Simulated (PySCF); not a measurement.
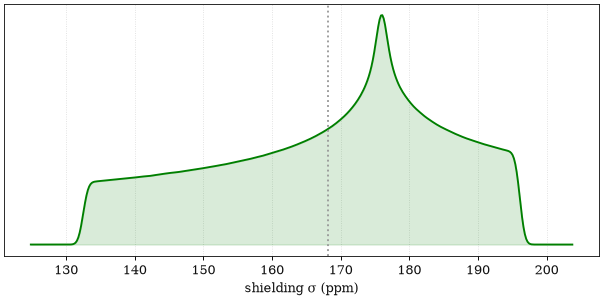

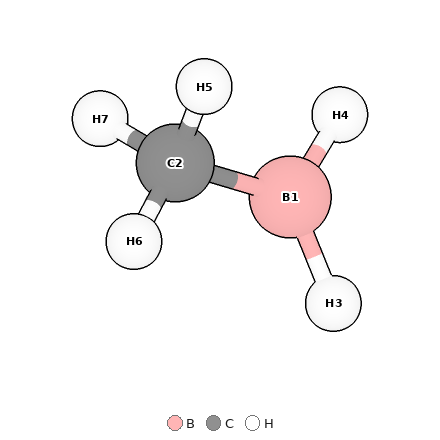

Static powder pattern (¹³C) from GIAO shielding tensors of CH₅B (CH3BH2), SMILES BC, PBE0/pcSseg-1 (IEF-PCM acetone), PySCF 2.14.0, at a PBE0-D3(BJ)/def2-SVP geometry (no frequency check); absolute shielding, one fixed geometry of the isolated molecule without any motion, no dipolar terms. The dotted line is the isotropic value; skew is 3(σiso − σ22)/span.

### The pattern belongs to C2. Give the principal values, span and skew.

C2: σ11, σ22, σ33 = 132, 176, 196 ppm, isotropic 168, span 64 ppm, skew −0.37.

The PBE0/pcSseg-1 NMR shielding run behind this (7 atoms in its input) took 2.2 s on one thread (processor not recorded).
